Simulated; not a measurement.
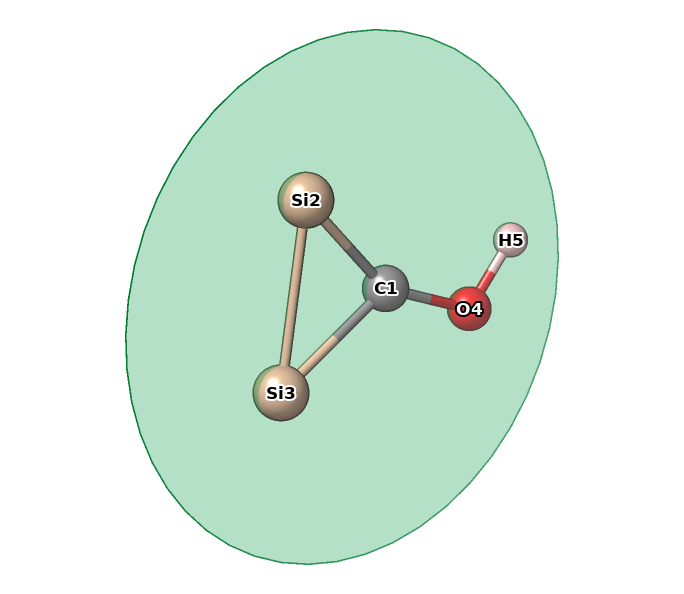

A disc through the centre of mass is drawn in. Atoms fade into the background with distance from the viewer. Charge 0, doublet. Computed geometry: PBE0-D4/def2-TZVP optimisation. No frequency run is at hand to confirm it as a minimum.

Question: Is the plane of the disc a mirror plane of the structure?

Answer: Yes. The reflection leaves C1, Si2, Si3, O4, H5 in place. The point group is Cs.

Time and hardware: the PBE0-D4/def2-TZVP run behind this (5 atoms in its input) took 17 s on 2 threads of Intel Xeon 6975P-C. The host was shared with other jobs. The program was a development build.
